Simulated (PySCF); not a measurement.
# r2SCAN/STO-3G run of AlH2I (SMILES [H][Al]([H])[I])

Aim: the vertical singlet–triplet gap of AlH2I at r2SCAN/STO-3G, from 2 runs. Input form: a Python script.

The results are computed with PySCF 2.14.0.

14 further runs of the same task are left out: 1 that didn't finish, 13 set aside as unsound or not needed.

## Step 1: The structure to begin with

AlH2I: 4 atoms, total charge 0, spin state singlet. SMILES: `[H][Al]([H])[I]`. The shape comes from GFN2-xTB, which is rough for such elements, and wasn't checked as a minimum.

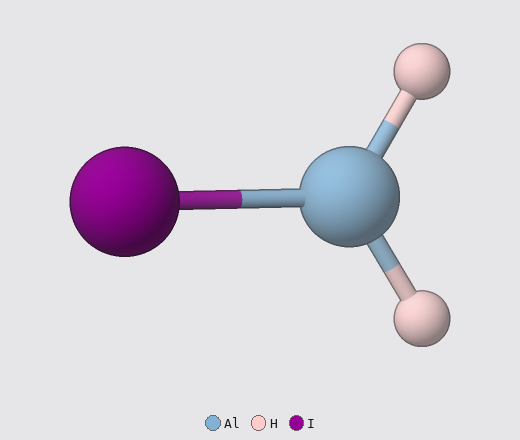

The structure, seen from a chosen angle (aluminium light blue, hydrogen pink, iodine purple).

## Step 2: The energy at r2SCAN/STO-3G

input.py

```python
from pyscf import gto, dft

mol = gto.M(
    atom=[
    ('Al', (0.113430, 0.189630, 0.001250)),
    ('H', (1.649170, 0.216880, 0.010570)),
    ('H', (-0.589150, 1.555320, -0.022240)),
    ('I', (-1.173450, -1.961840, 0.010420)),
],
    max_memory=1860,
    verbose=3,
    basis='sto-3g',
)

calc0 = dft.RKS(mol, xc='r2scan')
calc0.conv_tol = 1e-10
calc0.grids.level = 5
calc0.kernel()
if not calc0.converged:
    calc0 = calc0.newton().run(calc0.mo_coeff, calc0.mo_occ)

e_tot = calc0.e_tot
print('E = %.10f Eh' % e_tot)
```

Run with:

```sh
$ OMP_NUM_THREADS=1 python input.py
```

Standard output:

```text
converged SCF energy = -7093.74504785074
E = -7093.7450478507 Eh
```

It took 5.4 s on 1 thread of Arm Neoverse V1, shared host; peak memory 0.28 GiB.

## Step 3: The triplet

input.py

```python
from pyscf import gto, dft

mol = gto.M(
    atom='Al 0.113430 0.189630 0.001250; H 1.649170 0.216880 0.010570; H -0.589150 1.555320 -0.022240; I -1.173450 -1.961840 0.010420',
    max_memory=1860,
    basis='sto-3g',
    verbose=4,
    spin=2,
)

ks = dft.UKS(mol)
ks.xc = 'r2scan'
ks.conv_tol = 1e-10
ks.grids.level = 5
ks.kernel()
if not ks.converged:
    ks = ks.newton().run(ks.mo_coeff, ks.mo_occ)

e_tot = ks.e_tot
print(f'total energy: {e_tot:.8f} hartree')
```

Run with:

```sh
$ OMP_NUM_THREADS=1 python input.py
```

Standard output:

```text
PySCF version 2.14.0

[INPUT] num. atoms = 4
[INPUT] num. electrons = 68
[INPUT] charge = 0
[INPUT] spin (= nelec alpha-beta = 2S) = 2
[INPUT] symmetry False subgroup None
[INPUT] Mole.unit = angstrom
[INPUT] Symbol           X                Y                Z      unit          X                Y                Z       unit  Magmom
[INPUT]  1 Al     0.113430000000   0.189630000000   0.001250000000 AA    0.214351634309   0.358348765001   0.002362157656 Bohr   0.0
[INPUT]  2 H      1.649170000000   0.216880000000   0.010570000000 AA    3.116479632849   0.409843801896   0.019974405137 Bohr   0.0
[INPUT]  3 H     -0.589150000000   1.555320000000  -0.022240000000 AA   -1.113332146288   2.939128836059  -0.042027509010 Bohr   0.0
[INPUT]  4 I     -1.173450000000  -1.961840000000   0.010420000000 AA   -2.217499120871  -3.707340300217   0.019690946218 Bohr   0.0

nuclear repulsion = 170.326962369566
number of shells = 18
number of NR pGTOs = 114
number of NR cGTOs = 38
basis = sto-3g
ecp = {}

[... 37 lines left out ...]
[... the frontier-level lines of each cycle are left out ...]
[... 5 lines left out ...]
[... 5 lines left out ...]
[... 5 lines left out ...]
[... 5 lines left out ...]
[... 5 lines left out ...]
[... 5 lines left out ...]
[... 5 lines left out ...]
[... 5 lines left out ...]
[... 5 lines left out ...]

cycle= 10 E= -7093.50112479974  delta_E= -8.95e-07  |g|= 0.00026  |ddm|= 0.00221


cycle= 11 E= -7093.5011249352  delta_E= -1.35e-07  |g|= 4.35e-05  |ddm|= 0.000871


cycle= 12 E= -7093.50112493873  delta_E= -3.53e-09  |g|= 1.53e-05  |ddm|= 0.000152


cycle= 13 E= -7093.50112493914  delta_E= -4.07e-10  |g|= 4.76e-06  |ddm|= 7.51e-05


cycle= 14 E= -7093.50112493918  delta_E= -4.37e-11  |g|= 3.58e-07  |ddm|= 1.85e-05


Extra cycle  E= -7093.50112493917  delta_E= 9.09e-12  |g|= 2.08e-06  |ddm|= 1.09e-05
converged SCF energy = -7093.50112493917  <S^2> = 2.0024017  2S+1 = 3.0016007
total energy: -7093.50112494 hartree
```

Run time: 14 s. Hardware: 1 thread of Arm Neoverse V1, shared host; peak memory 0.29 GiB.

## Step 4: Outcome

At r2SCAN/STO-3G:

| quantity | value |
| --- | --- |
| singlet: total energy | -7093.74505 Eh |
| singlet: dipole moment | 2.50 D |
| singlet: HOMO energy | -3.68 eV |
| singlet: LUMO energy | 2.44 eV |
| singlet: HOMO–LUMO gap | 6.12 eV |
| triplet: total energy | -7093.50112 Eh |
| triplet: dipole moment | 0.05 D |
| triplet: ⟨S²⟩ | 2.002 |
| vertical energy of the triplet above the singlet | 6.637 eV |

What this shows: At this shape the triplet lies 6.64 eV (153 kcal/mol) above the singlet. In a minimal basis such a difference can be off by several eV, whatever the method. Mulliken charges (singlet) run from -0.32 on I4 to +0.75 on Al1. Relativity is left out (singlet) although the molecule holds a heavy atom. Mulliken charges (triplet) run from -0.13 on H2 to +0.35 on Al1; they depend strongly on the basis. Relativity is left out (triplet) although the molecule holds a heavy atom.
